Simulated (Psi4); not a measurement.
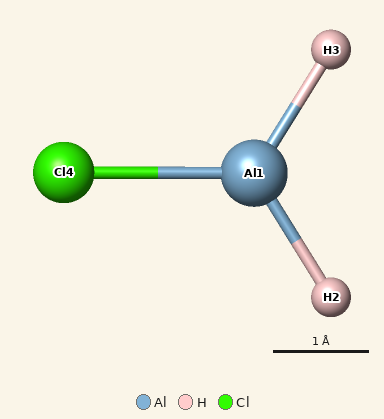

*The structure as given in the input (ball-and-stick view, seen on its broad side; atoms are numbered from 1 in the order of the input). Sticks mark near contacts.*

Bond lengths as drawn: Al–Cl 2.01 Å and Al–H 1.54 Å.

**AlH₂Cl: field calculation**

System: AlH₂Cl.
Method: HF/cc-pVTZ, RHF, dispersion D3(BJ), in an applied electric field, ddCOSMO solvent water (Psi4 1.11).

The geometry comes from this level: GFN2-xTB.

## Input file (run.py)
```python
import psi4

psi4.set_memory('1600 MB')
psi4.set_num_threads(1)
psi4.set_output_file('psi4.out', False)

geom = psi4.geometry("""
0 1
Al     0.049780     0.082930    -0.002200
H      1.587020     0.109500     0.013310
H     -0.651090     1.451440    -0.019500
Cl    -0.985710    -1.643880     0.008400
symmetry c1
no_reorient
no_com
""")

psi4.set_options({
    'scf_type': 'disk_df',
    'perturb_h': True,
    'perturb_with': 'dipole',
    'perturb_dipole': [0.0, 0.02, 0.0],
    'diis': False,
    'maxiter': 50,
    'ddx': True,
    'ddx_model': 'cosmo',
    'ddx_solvent': 'water',
    'ddx_radii_set': 'uff',
})

E, wfn = psi4.energy('hf-d3bj2b/cc-pVTZ', return_wfn=True)
print(f'total energy {E:.8f} hartree = {E * 27.211386:.5f} eV')
```

Hardware: 1 thread of Intel Xeon @ 2.90GHz (Ice Lake), 64 GiB of memory available, shared host.

Launched with:
```bash
python run.py
```

## Output
```
Psi4 1.11 release

  PCM or DDX continuum solvation does not make use of molecular symmetry: further calculations in C1 point group.

   => Loading Basis Set <=

    Name: CC-PVTZ
    Role: ORBITAL
    Keyword: BASIS

   => HF-D3(BJ): Empirical Dispersion <=

        s6 =       1.000000
        s8 =       0.917100
        a1 =       0.338500
        a2 =       2.883000

         ---------------------------------------------------------
                                   SCF
                              RHF Reference
                        1 Threads,   1525 MiB Core
         ---------------------------------------------------------

  ==> Geometry <==

    Molecular point group: c1
    Full point group: C1

    Geometry (in Angstrom), charge = 0, multiplicity = 1:

       Center              X                  Y                   Z               Mass
    ------------   -----------------  -----------------  -----------------  -----------------
         AL           0.049780000000     0.082930000000    -0.002200000000    26.981538530000
         H            1.587020000000     0.109500000000     0.013310000000     1.007825032230
         H           -0.651090000000     1.451440000000    -0.019500000000     1.007825032230
         CL          -0.985710000000    -1.643880000000     0.008400000000    34.968852682000

  Running in c1 symmetry.

  Rotational constants: A =      4.91155  B =      0.12928  C =      0.12596 [cm^-1]
  Rotational constants: A = 147244.53762  B =   3875.64707  C =   3776.25663 [MHz]
  Nuclear repulsion =   72.054985939208777

  Charge       = 0
  Multiplicity = 1
  Electrons    = 32
  Nalpha       = 16
  Nbeta        = 16

  ==> Algorithm <==

  SCF Algorithm Type is DISK_DF.
  DIIS disabled.
  MOM disabled.
  Fractional occupation disabled.
  Guess Type is SAD.
  Energy threshold   = 1.00e-06
  Density threshold  = 1.00e-06
  Integral threshold = 1.00e-12

  ==> Primary Basis <==

  Basis Set: CC-PVTZ
    Blend: CC-PVTZ
    Number of shells: 36
    Number of basis functions: 96
    Number of Cartesian functions: 108
    Spherical Harmonics?: true
    Max angular momentum: 3

   => Loading Basis Set <=

    Name: (CC-PVTZ AUX)
    Role: JKFIT
    Keyword: DF_BASIS_SCF

  +----------------------------------------------------------------+
  |                                                                |
  |                        888      888 Y8b    d8Y                 |
  |                        888      888  Y8b  d8Y                  |
  |                        888      888   Y8888Y                   |
  |                    .d88888  .d88888    Y88Y                    |
  |                   d88  888 d88  888    d88b                    |
  |                   888  888 888  888   d8888b                   |
  |                   Y88b 888 Y88b 888  d8Y  Y8b                  |
  |                     Y88888   Y88888 d8Y    Y8b                 |
  |                                                                |
  |                              |
  |                         Version: 0.7.0                         |
  |                                                                |
  +----------------------------------------------------------------+
    enable_fmm              = True
    eta                     = 0.1
    fmm_local_lmax          = 6
    fmm_multipole_lmax      = 9
    incore                  = False
    jacobi_n_diis           = 20
    lmax                    = 9
    logfile                 =
    maxiter                 = 100
    n_lebedev               = 302
    n_proc                  = 1
    shift                   = -1.0
    solvent_kappa           = 0.0
    solvent_epsilon         = 78.3553
    solvent_epsilon_optical = 1.776
    tol                     = 1e-08

    DDX numerical integration setup:

    dft_block_scheme     = ATOMIC
    dft_nuclear_scheme   = BECKE
    dft_pruning_scheme   = ROBUST
    dft_radial_points    = 35
    dft_radial_scheme    = BECKE
    dft_spherical_points = 110

    Cavity sphere setup (in Angstrom):

    Charge       X            Y            Z          Radius
    ------   ----------   ----------   ----------   ----------
     13.00     0.049780     0.082930    -0.002200     2.474450
      1.00     1.587020     0.109500     0.013310     1.587300
      1.00    -0.651090     1.451440    -0.019500     1.587300
     17.00    -0.985710    -1.643880     0.008400     2.170850

    Cavity sphere setup (in Bohr):

    Charge       X            Y            Z          Radius
    ------   ----------   ----------   ----------   ----------
     13.00     0.094071     0.156715    -0.004157     4.676033
      1.00     2.999033     0.206925     0.025152     2.999562
      1.00    -1.230382     2.742824    -0.036850     2.999562
     17.00    -1.862722    -3.106483     0.015874     4.102312

  ==> Integral Setup <==

  ==> DiskDFJK: Density-Fitted J/K Matrices <==

    J tasked:                  Yes
    K tasked:                  Yes
    wK tasked:                  No
    Integrals threads:           1
    Memory [MiB]:             1144
    Algorithm:                Core
    Integral Cache:           NONE
    Schwarz Cutoff:          1E-12
    Fitting Condition:       1E-10

   => Auxiliary Basis Set <=

  Basis Set: (CC-PVTZ AUX)
    Blend: CC-PVTZ-JKFIT
    Number of shells: 94
    Number of basis functions: 302
    Number of Cartesian functions: 360
    Spherical Harmonics?: true
    Max angular momentum: 4

  Perturbing V by 0.020000 mu(y).
  Minimum eigenvalue in the overlap matrix is 2.9801526203E-03.
  Reciprocal condition number of the overlap matrix is 6.4273673918E-04.
    Using symmetric orthogonalization.

  ==> Pre-Iterations <==

  SCF Guess: Superposition of Atomic Densities via on-the-fly atomic UHF (no occupation information).

   -------------------------
    Irrep   Nso     Nmo
   -------------------------
     A         96      96
   -------------------------
    Total      96      96
   -------------------------

  ==> Iterations <==

                           Total Energy        Delta E     RMS |[F,P]|

   @DF-RHF iter SAD:  -702.17259372816079   -7.02173e+02   0.00000e+00
   @DF-RHF iter   1:  -702.68433908651139   -5.11745e-01   1.66181e-03 ADIIS
   @DF-RHF iter   2:  -702.69556681088375   -1.12277e-02   5.04512e-04 ADIIS
   @DF-RHF iter   3:  -702.69667505892050   -1.10825e-03   1.80407e-04 ADIIS
   @DF-RHF iter   4:  -702.69679063844274   -1.15580e-04   6.98250e-05
   @DF-RHF iter   5:  -702.69682771604982   -3.70776e-05   2.45619e-05
   @DF-RHF iter   6:  -702.69683342176199   -5.70571e-06   1.01953e-05
   @DF-RHF iter   7:  -702.69683444790178   -1.02614e-06   4.06913e-06
   @DF-RHF iter   8:  -702.69683465536377   -2.07462e-07   1.87363e-06
   @DF-RHF iter   9:  -702.69683470077280   -4.54090e-08   8.33283e-07
  Energy and wave function converged.

  ==> Post-Iterations <==

    Orbital Energies [Eh]
    ---------------------

    Doubly Occupied:

       1A   -104.784452     2A    -58.496069     3A    -10.511247
       4A     -7.977527     5A     -7.976553     6A     -7.976393
       7A     -4.911964     8A     -3.226680     9A     -3.225705
      10A     -3.224837    11A     -1.046083    12A     -0.589674
      13A     -0.483804    14A     -0.467301    15A     -0.432784
      16A     -0.416801

    Virtual:

      17A      0.051150    18A      0.085179    19A      0.133024
      20A      0.166735    21A      0.221124    22A      0.255238
      23A      0.265519    24A      0.290975    25A      0.299265
      26A      0.325961    27A      0.340786    28A      0.376133
      29A      0.413413    30A      0.517670    31A      0.571188
      32A      0.608030    33A      0.613638    34A      0.650068
      35A      0.669002    36A      0.747982    37A      0.756699
      38A      0.764954    39A      0.780775    40A      0.831615
      41A      0.843686    42A      0.927887    43A      0.934863
      44A      0.938854    45A      0.949028    46A      0.959008
      47A      1.045878    48A      1.123949    49A      1.167976
      50A      1.218062    51A      1.223382    52A      1.276670
      53A      1.281904    54A      1.333647    55A      1.387873
      56A      1.614125    57A      1.645327    58A      1.758270
      59A      2.264456    60A      2.313145    61A      2.321431
      62A      2.333643    63A      2.352793    64A      2.384942
      65A      2.405045    66A      2.406483    67A      2.463969
      68A      2.471804    69A      2.506079    70A      2.542085
      71A      2.665069    72A      2.666468    73A      2.678376
      74A      2.842139    75A      2.919810    76A      2.934941
      77A      3.130768    78A      3.215376    79A      3.493509
      80A      3.506838    81A      3.583712    82A      3.642784
      83A      3.706088    84A      3.777829    85A      3.781537
      86A      3.854686    87A      3.936358    88A      4.072952
      89A      4.095339    90A      4.225835    91A      4.275983
      92A      4.328552    93A      4.520163    94A      4.800889
      95A      4.853406    96A      5.426978

    Final Occupation by Irrep:
              A
    DOCC [    16 ]
    NA   [    16 ]
    NB   [    16 ]

  @DF-RHF Final Energy:  -702.69683470077280

   => Energetics <=

    Nuclear Repulsion Energy =             72.0549859392087768
    One-Electron Energy =               -1117.7260531684021316
    Two-Electron Energy =                 343.0002203392911042
    DD Solvation Energy =                 -0.0070102424512759
    Total Energy =                       -702.6968347007727971

Computation Completed

Properties will be evaluated at   0.000000,   0.000000,   0.000000 [a0]

Properties computed using the SCF density matrix

 Multipole Moments:

 ------------------------------------------------------------------------------------
     Multipole            Electronic (a.u.)      Nuclear  (a.u.)        Total (a.u.)
 ------------------------------------------------------------------------------------

 L = 1.  Multiply by 2.5417464519 to convert [e a0] to [Debye]
 Dipole X            :         28.7730427          -28.6747042            0.0983384
 Dipole Y            :         47.1255436          -47.8231668           -0.6976232
 Dipole Z            :         -0.2094592            0.2041093           -0.0053499
 Magnitude           :                                                    0.7045404

 ------------------------------------------------------------------------------------

	total time  =         15 seconds =       0.25 minutes
```

## Standard output
```
total energy -702.69683470 hartree = -19121.35481 eV
```

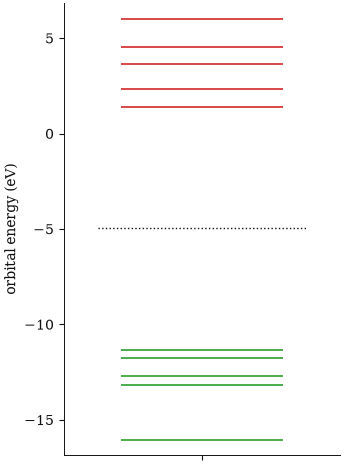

*Orbital energies near the frontier; the dotted line parts filled from empty levels, and levels within 0.02 eV of each other stand side by side.*

Highest filled −11.34 eV, lowest empty 1.39 eV, 12.73 eV apart.

## Key numbers

| quantity | value |
| --- | --- |
| outcome | converged |
| total energy | −702.696835 hartree |
| dispersion energy | −0.018978 hartree |
| solvation energy | −0.007010 hartree |
| basis functions | 96 |
| HOMO | −11.34 eV |
| LUMO | 1.39 eV |
| dipole moment | 1.79 D |
| wall time | 17 s |
| peak memory | 0.39 GiB |

## Notes

Settings noted for this run: diis set to false.
